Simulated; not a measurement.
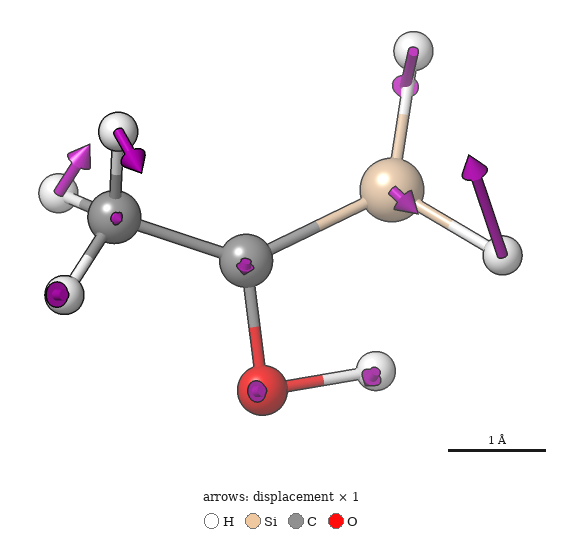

A constrained relaxation of C2H6OSi. The starting structure is drawn; purple arrows show the displacements, at their true length. The two geometries are superimposed by the best rigid fit.

A ball-and-stick model, seen at a tilt.

The reaction that was planned forms H1–O5 and breaks H1–Si2 (atoms numbered from 1 in input order).

These are results of RKS PBE0-D4/def2-SVP, not measurements.

Input file:
```yaml
crystal:
  periodic: [false, false, false]
  atoms:
    - {symbol: H, position_ang: [-0.741200, 1.221300, -1.346000]}
    - {symbol: Si, position_ang: [0.665400, 1.455700, -0.116600]}
    - {symbol: C, position_ang: [-0.210000, -0.100700, -0.150800]}
    - {symbol: C, position_ang: [-0.307900, -1.314400, 0.691900]}
    - {symbol: O, position_ang: [-1.183200, 0.064500, -1.090400]}
    - {symbol: H, position_ang: [1.773100, 1.721300, 0.789300]}
    - {symbol: H, position_ang: [1.030600, 1.825900, -1.493300]}
    - {symbol: H, position_ang: [-0.868900, -1.114400, 1.607000]}
    - {symbol: H, position_ang: [-0.839900, -2.087600, 0.138900]}
    - {symbol: H, position_ang: [0.682100, -1.671700, 0.970000]}
basis:
  gaussian: {orbitals: def2-SVP}
hamiltonian: {xc: pbe0, dispersion: d4}
relax: {f_tol: 0.08, max_steps: 120, escape_saddle: false, constraints: [{distance: [0, 4]}, {distance: [0, 1]}]}
```

Question: What happened in the run?

Answer: The optimiser took 17 steps. The largest move after the best rigid fit is that of H7, 1.33 Å. By element the largest moves are H 1.33 Å, Si 0.39 Å, O 0.28 Å, C 0.18 Å. Some distances before and after: Si2–C3 1.786 → 1.967 Å, C3–O5 1.363 → 1.253 Å, Si2–H6 1.455 → 1.512 Å, Si2–H7 1.472 → 1.512 Å. Among the angles between lasting bonds that change: C3–Si2–H6 123.0° → 106.0°, H6–Si2–H7 110.3° → 102.2°, C3–C4–H9 109.0° → 112.7°. The run took of the order of 60 core-seconds on a shared host.
